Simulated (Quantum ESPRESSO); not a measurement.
# Band structure of WTe₂

A single layer of WTe₂ with a hexagonal cell, 3.6 Å from its lowest to its highest nuclei; a = 3.563 Å in the plane. The plot shows bands computed with PBE in Quantum ESPRESSO (a plane-wave cutoff of 1197 eV). Dots are the computed points. Zero is the top of the valence band.

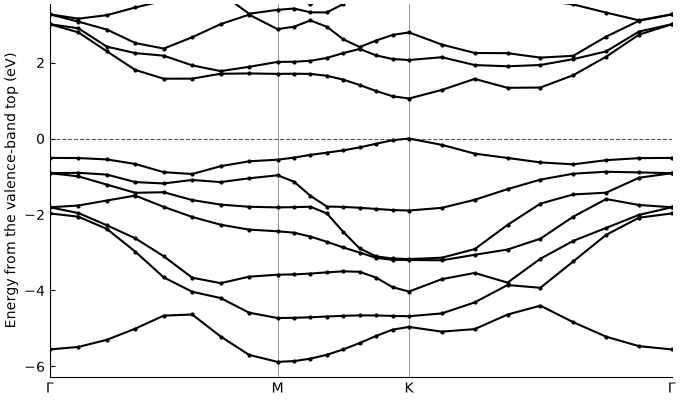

Both band edges lie at K on this path. The gap is 1.05 eV and direct on this path, to within 0.01 eV. The uppermost set of filled bands, seven in number, spans 5.9 eV on these lines. PBE as a rule gives too small a gap, so the measured one is probably larger. Spin–orbit coupling is left out.

| point | highest filled (eV) | lowest empty (eV) | difference (eV) |
| --- | --- | --- | --- |
| Γ | −0.51 | 3.01 | 3.52 |
| M | −0.56 | 1.70 | 2.26 |
| K | 0.00 | 1.05 | 1.05 |

Wall times in the study that this comes from, which may hold more runs than are used here (Quantum ESPRESSO's pw.x, PBE, Te2W, 3 atoms, cutoff 88 Ry), all on 8 MPI ranks of Arm Neoverse V1, shared host:

| run | k-mesh | wall time |
| --- | --- | --- |
| SCF | 12×12×1 | 55 s |
| bands at fixed density | – | 16 s |

Each time is that of one step. Some steps read the files of earlier runs, which need not all be listed here.

[This study's Quantum ESPRESSO runs used version 7.5.]
